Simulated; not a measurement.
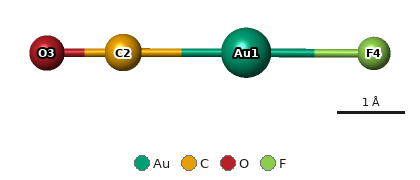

*The structure (ball-and-stick view, seen on its broad side; atoms are numbered from 1 in the order of the input). Sticks mark near contacts.*

## CAuFO: single-point calculation

System: CAuFO (Au(CO)F).
Method: RKS PBE with 5 % exact exchange/def2-TZVP.

The geometry comes from this level: PBE-D4/def2-TZVP.

### Input file
```yaml
crystal:
  periodic: [false, false, false]
  atoms:
    - {symbol: Au, position_ang: [-0.006659, 0.005480, -0.730479]}
    - {symbol: C, position_ang: [0.004713, 0.000461, 1.118190]}
    - {symbol: O, position_ang: [0.016831, -0.010838, 2.264070]}
    - {symbol: F, position_ang: [-0.014895, 0.004897, -2.651771]}
basis:
  gaussian: {orbitals: def2-TZVP, initial_orbitals: start.molden}
hamiltonian: {xc: {text: "exchange = 0.95*pbe_x + 0.05*exact_x\ncorrelation = pbe_c"}}
scf: {omitted_lower_state_checks: [starts]}
output: {orbitals: {seedname: orbitals}}
```

Machine: 4 threads of Arm Neoverse V2, 23 GiB of memory available, shared host.

Command:
```bash
dft run in.yaml --threads 4 --pin off --events-out ev --progress --plain --max-ram 3916MiB
```

### Log
```
Functional definition: unnamed
  exchange = 0.95*pbe_x + 0.05*exact_x
  correlation = pbe_c
these checks for a lower state are left out or cut short: starts
845 factors; their error is unknown
mean field evaluation 1: about -9492.9384 eV, gradient 7.7e0 eV
mean field evaluation 2: about -9493.0342 eV, gradient 1.7e-1 eV
mean field evaluation 4: about -9493.0415 eV, gradient 1.6e-4 eV
mean field evaluation 8: about -9493.0415 eV, gradient 1.6e-5 eV
mean field -9493.04153584 eV, -348.8628418276 hartree, gradient 1.6e-5 eV, S^2 0.000000; 0 other end points of the search recorded, 0 dependent functions left out
reference -9493.04157369 eV, -348.8628432185 hartree; 21, 21 occupied and 112, 112 virtual orbitals, 845 factors
Total energy: -9493.04157369 eV, -348.8628432185 hartree
Checks for a lower state left out: starts
```

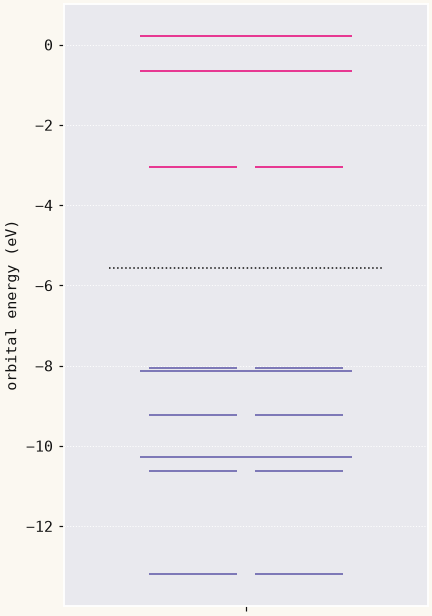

*Orbital energies near the frontier; the dotted line parts filled from empty levels, and levels within 0.02 eV of each other stand side by side.*

Highest filled −8.07 eV, lowest empty −3.05 eV, 5.02 eV apart.

### Key numbers

| quantity | value |
| --- | --- |
| outcome | converged |
| total energy | −9493.0416 eV |
| SCF solution under orbital rotations | stable |
| HOMO | −8.07 eV |
| LUMO | −3.05 eV |
| wall time | 0.8 s (CPU time 2.6 s) |
| peak memory | 0.21 GiB |
